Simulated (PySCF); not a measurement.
**Run report: C₅H₃F₃O, excited-state calculation**

C₅H₃F₃O, computed with TDA PBE0/def2-SVPD, vertical, gas phase, core orbitals frozen in the response (PySCF 2.14.0).

The geometry comes from this level: GFN2-xTB. It belongs to a series of runs on one base structure; here: PBE0/def2-SVPD; 3 states, TDA; conv 1e-11.

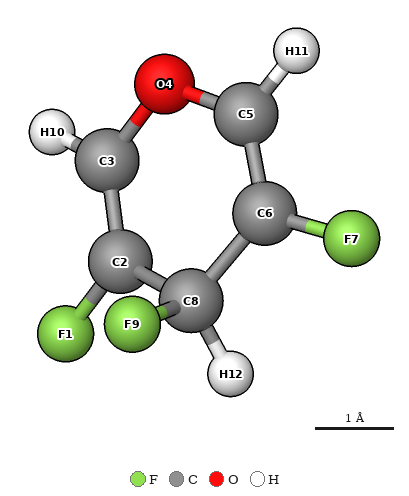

*The input geometry (ball-and-stick view, seen at a tilt; atoms are numbered from 1 in the order of the input).*

Bond lengths as drawn: C–C 1.33 to 1.50 Å, C–F 1.35 to 1.40 Å, C–H 1.08 to 1.10 Å and C–O 1.35 Å.

Key numbers:

- outcome: converged
- total energy: −566.048471 hartree
- HOMO: −7.46 eV
- LUMO: −0.40 eV
- dipole moment: 2.47 D
- mean polarisability: 61.22 a.u.
- lowest singlet excitation: 6.18 eV
- hardware: 1 CPU thread, shared host
- wall time: 34 s
- peak memory: 0.95 GiB

Settings chosen away from the usual ones: PBE0/def2-SVPD; 3 states, TDA; conv 1e-11.

Input file:
```
{"job": {"kind": "uv", "xc": "PBE0", "basis": "def2-SVPD", "nstates": 3, "ntriplets": 5, "tda": true, "scf": {"conv": 1e-11}}, "charge": 0, "multiplicity": 1}
F     -2.456121     0.699549     0.044159
C     -1.216481     0.185905    -0.058290
C     -1.050000    -1.118174    -0.280649
O      0.158473    -1.721303    -0.297635
C      1.217634    -0.970402     0.074762
C      1.142455     0.339813     0.310042
F      2.217372     1.004517     0.772166
C     -0.081383     1.155297     0.037169
F      0.066706     1.823413    -1.188955
H     -1.869385    -1.806131    -0.418206
H      2.120119    -1.546089     0.207950
H     -0.248191     1.952918     0.771460
```

The first line tells a small driver script what to run in PySCF; the rest is the geometry in Å.

Launch command:
```bash
OMP_NUM_THREADS=1 python <driver script> task.json out
```

What the program printed:
```
final grid: 118176 points
cycle   1  E = -565.9518530354  dE =  1.633e+00  |g| = 7.460e-01  |ddm| = 5.561e+00
cycle   2  E = -565.8021396779  dE =  1.497e-01  |g| = 1.205e+00  |ddm| = 2.195e+00
cycle   3  E = -566.0465996458  dE = -2.445e-01  |g| = 8.956e-02  |ddm| = 1.497e+00
cycle   4  E = -566.0473158619  dE = -7.162e-04  |g| = 6.900e-02  |ddm| = 2.430e-01
cycle   5  E = -566.0484456206  dE = -1.130e-03  |g| = 1.090e-02  |ddm| = 1.106e-01
cycle   6  E = -566.0484667772  dE = -2.116e-05  |g| = 4.543e-03  |ddm| = 3.278e-02
cycle   7  E = -566.0484705580  dE = -3.781e-06  |g| = 8.115e-04  |ddm| = 6.565e-03
cycle   8  E = -566.0484706734  dE = -1.154e-07  |g| = 2.137e-04  |ddm| = 1.808e-03
cycle   9  E = -566.0484706838  dE = -1.036e-08  |g| = 5.762e-05  |ddm| = 5.480e-04
cycle  10  E = -566.0484706845  dE = -6.828e-10  |g| = 1.742e-05  |ddm| = 1.503e-04
cycle  11  E = -566.0484706845  dE = -5.639e-11  |g| = 6.010e-06  |ddm| = 3.301e-05
cycle  12  E = -566.0484706845  dE = -6.594e-12  |g| = 2.277e-06  |ddm| = 1.221e-05
converged SCF energy = -566.0484706845

Static polarisability (au): isotropic 61.224, principal 43.787 66.944 72.943

Singlet excitations
state   eV       nm        f      main configurations
  1   6.1809    200.6   0.05273   H->L 0.72, H-1->L+1 0.26
  2   6.3870    194.1   0.11311   H->L+1 0.94
  3   6.8105    182.0   0.00638   H->L+2 0.81, H->L+3 0.14

Triplet excitations (Tamm-Dancoff, eV): 4.2586 4.3562 5.8342 6.0464 6.4853
```

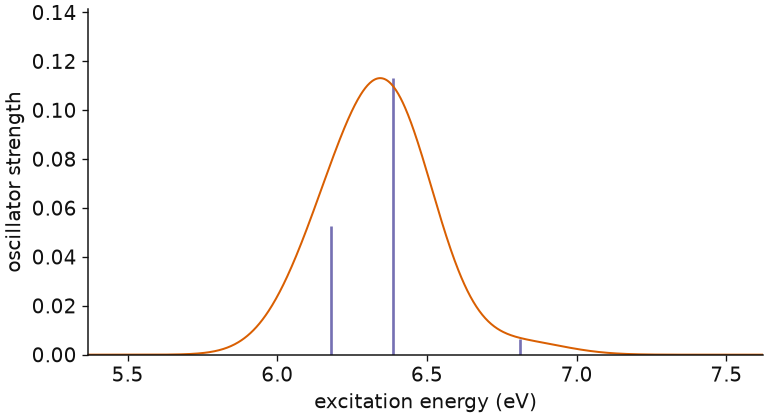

*Computed excitations as sticks (degenerate states added up, dark ones marked on the axis), with a Gaussian envelope of 0.35 eV full width at half maximum, scaled to the tallest.*

Of the 3 states the lowest lies at 6.18 eV (f = 0.053); the strongest line is at 6.39 eV, or 194 nm (f = 0.113).

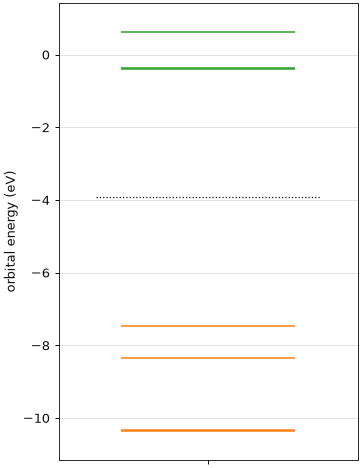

*Orbital energies near the frontier; the dotted line parts filled from empty levels, and levels within 0.02 eV of each other stand side by side.*

Highest filled −7.46 eV, lowest empty −0.40 eV, 7.06 eV apart.

Hardware: one thread of Intel Xeon Platinum 8488C. The machine was shared with other jobs.
